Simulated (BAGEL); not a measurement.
# GaSiH4F (SMILES [F][GaH][SiH3]): HF/def2-SVP (density fitting with qzvpp-jkfit)

What is the vertical singlet–triplet gap of GaSiH4F at HF/def2-SVP (density fitting with qzvpp-jkfit)? 

The results are computed with BAGEL 1.2.2.

2 further runs of the same task are left out: 2 that didn't finish.

**1. The system as given**

GaSiH4F: 7 atoms, total charge 0, spin state singlet. As SMILES, `[F][GaH][SiH3]`. Geometry: relaxed at PBE0-D4/def2-TZVP.

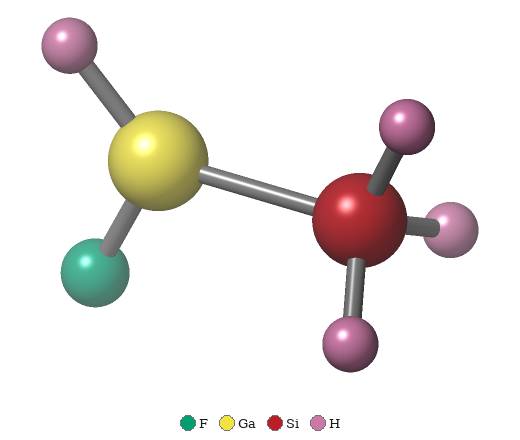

Viewed from a chosen angle; fluorine teal, gallium yellow, silicon red, hydrogen pink.

**2. The energy at HF/def2-SVP (density fitting with qzvpp-jkfit)**

The input, input.json:

```json
{ "bagel": [

{
  "title": "molecule",
  "basis": "svp",
  "df_basis": "qzvpp-jkfit",
  "angstrom": true,
  "geometry": [
    { "atom": "F", "xyz": [       0.231600,      -2.152100,       1.342200 ] },
    { "atom": "Ga", "xyz": [       0.019100,      -0.400000,       1.279300 ] },
    { "atom": "Si", "xyz": [      -0.029700,       0.450800,      -0.970800 ] },
    { "atom": "H", "xyz": [      -0.096900,       0.235400,       2.704700 ] },
    { "atom": "H", "xyz": [      -1.196100,      -0.125700,      -1.691600 ] },
    { "atom": "H", "xyz": [      -0.144400,       1.933400,      -0.983000 ] },
    { "atom": "H", "xyz": [       1.216400,       0.058100,      -1.680800 ] }
  ]
},

{ "title": "hf", "charge": 0 },

{ "title": "print", "file": "orbitals.molden", "orbitals": true }

]}
```

Started as:

```console
$ BAGEL_NUM_THREADS=1 BAGEL input.json > input.out
```

Log:

```text
* using 1 threads per process

  ===============================================================
  ===============================================================

  *** Geometry ***

  { "atom" : "F", "xyz" : [      0.437661,     -4.066880,      2.536390 ] },
  { "atom" : "Ga", "xyz" : [      0.036094,     -0.755890,      2.417527 ] },
  { "atom" : "Si", "xyz" : [     -0.056125,      0.851889,     -1.834546 ] },
  { "atom" : "H", "xyz" : [     -0.183114,      0.444842,      5.111142 ] },
  { "atom" : "H", "xyz" : [     -2.260301,     -0.237539,     -3.196661 ] },
  { "atom" : "H", "xyz" : [     -0.272876,      3.653596,     -1.857601 ] },
  { "atom" : "H", "xyz" : [      2.298663,      0.109793,     -3.176252 ] },

  Number of auxiliary basis functions:      543

  Since a DF basis is specified, we compute 2- and 3-index integrals:
    o Being stored without compression. Storage requirement is 0.031 GB

  Number of basis functions:       84
  Number of electrons      :       58

    * METHOD: MOLECULE                             0.21

  *** RHF ***

  === Nuclear Repulsion ===
   246.9971785450

      * DIIS with orbital gradients will be used.

  === RHF iteration (svp) ===
      0      -2313.38405663          0.01639263           0.08
      1      -2313.48274332          0.01214312           0.07
      2      -2313.55812778          0.00126893           0.07
      3      -2313.55971125          0.00029162           0.07
      4      -2313.55976130          0.00010357           0.07
      5      -2313.55976870          0.00002123           0.07
      6      -2313.55976930          0.00000536           0.07
      7      -2313.55976934          0.00000143           0.07
      8      -2313.55976935          0.00000052           0.07
      9      -2313.55976935          0.00000025           0.07
     10      -2313.55976935          0.00000006           0.07
     11      -2313.55976935          0.00000003           0.07
     12      -2313.55976935          0.00000001           0.07
    * SCF iteration converged.

    * Permanent dipole moment:
           (    0.112718,    -0.970350,     0.118643) a.u.

    * METHOD: HF                                   1.15

    * METHOD: PRINT                                0.01

  ===============================================================
```

Wall time 1.5 s (1 thread of Intel Xeon 6975P-C (Granite Rapids), shared host); peak memory 0.14 GiB.

**3. The triplet**

The input, input.json:

```json
{ "bagel" : [

{
  "title" : "molecule",
  "basis" : "svp",
  "df_basis" : "qzvpp-jkfit",
  "angstrom" : "true",
  "geometry" : [
    { "atom" : "F", "xyz" : [       0.231600,      -2.152100,       1.342200 ] },
    { "atom" : "Ga", "xyz" : [       0.019100,      -0.400000,       1.279300 ] },
    { "atom" : "Si", "xyz" : [      -0.029700,       0.450800,      -0.970800 ] },
    { "atom" : "H", "xyz" : [      -0.096900,       0.235400,       2.704700 ] },
    { "atom" : "H", "xyz" : [      -1.196100,      -0.125700,      -1.691600 ] },
    { "atom" : "H", "xyz" : [      -0.144400,       1.933400,      -0.983000 ] },
    { "atom" : "H", "xyz" : [       1.216400,       0.058100,      -1.680800 ] }
  ]
},

{ "title" : "uhf", "nopen" : 2 },

{ "title" : "print", "file" : "orbitals.molden", "orbitals" : "true" }

]}
```

Started as:

```console
$ BAGEL_NUM_THREADS=1 BAGEL input.json > input.out
```

Log:

```text
* using 1 threads per process

  ===============================================================
  ===============================================================

  *** Geometry ***

  { "atom" : "F", "xyz" : [      0.437661,     -4.066880,      2.536390 ] },
  { "atom" : "Ga", "xyz" : [      0.036094,     -0.755890,      2.417527 ] },
  { "atom" : "Si", "xyz" : [     -0.056125,      0.851889,     -1.834546 ] },
  { "atom" : "H", "xyz" : [     -0.183114,      0.444842,      5.111142 ] },
  { "atom" : "H", "xyz" : [     -2.260301,     -0.237539,     -3.196661 ] },
  { "atom" : "H", "xyz" : [     -0.272876,      3.653596,     -1.857601 ] },
  { "atom" : "H", "xyz" : [      2.298663,      0.109793,     -3.176252 ] },

  Number of auxiliary basis functions:      543

  Since a DF basis is specified, we compute 2- and 3-index integrals:
    o Being stored without compression. Storage requirement is 0.031 GB

  Number of basis functions:       84
  Number of electrons      :       58

    * METHOD: MOLECULE                             0.21

  *** Open-shell HF ***

  === Nuclear Repulsion ===
   246.9971785450

      * DIIS with orbital gradients will be used.

  === UHF iteration (svp) ===
      0      -2313.19685066          0.03309816           0.15
      1      -2313.30259686          0.02604570           0.14
      2      -2313.35429950          0.01786278           0.15
      3      -2313.39880980          0.00150760           0.14
      4      -2313.40024721          0.00089851           0.14
      5      -2313.40075062          0.00055289           0.14
      6      -2313.40119090          0.00029086           0.14
      7      -2313.40141321          0.00013392           0.15
      8      -2313.40149447          0.00006686           0.14
      9      -2313.40152387          0.00003387           0.14
     10      -2313.40153226          0.00001635           0.14
     11      -2313.40153316          0.00000924           0.15
     12      -2313.40153338          0.00000326           0.16
     13      -2313.40153340          0.00000163           0.15
     14      -2313.40153341          0.00000099           0.15
     15      -2313.40153341          0.00000059           0.14
     16      -2313.40153341          0.00000045           0.15
     17      -2313.40153341          0.00000036           0.15
     18      -2313.40153341          0.00000027           0.14
     19      -2313.40153341          0.00000013           0.14
     20      -2313.40153341          0.00000006           0.14
     21      -2313.40153341          0.00000003           0.14
     22      -2313.40153341          0.00000002           0.15
     23      -2313.40153341          0.00000001           0.15
     24      -2313.40153341          0.00000001           0.15
    * SCF iteration converged.

    * S^2 (UHF) is 2.0070

    * Permanent dipole moment:
           (    0.147458,    -1.375839,     1.159524) a.u.

    * METHOD: UHF                                  3.83

    * METHOD: PRINT                                0.01

  ===============================================================
```

It took 4.2 s on 1 thread of Intel Xeon 6975P-C (Granite Rapids), shared host; peak memory 0.14 GiB.

**4. Outcome**

Level: HF/def2-SVP (density fitting with qzvpp-jkfit).

```
                                        quantity           value
                           singlet: total energy  -2313.55977 Eh
                          singlet: dipole moment          2.50 D
                            singlet: HOMO energy       -10.73 eV
                            singlet: LUMO energy         0.90 eV
                          singlet: HOMO–LUMO gap        11.64 eV
                           triplet: total energy  -2313.40153 Eh
                          triplet: dipole moment          4.59 D
                                   triplet: ⟨S²⟩           2.007
vertical energy of the triplet above the singlet        4.306 eV
```

**Reading.** At this shape the triplet lies 4.31 eV (99 kcal/mol) above the singlet.
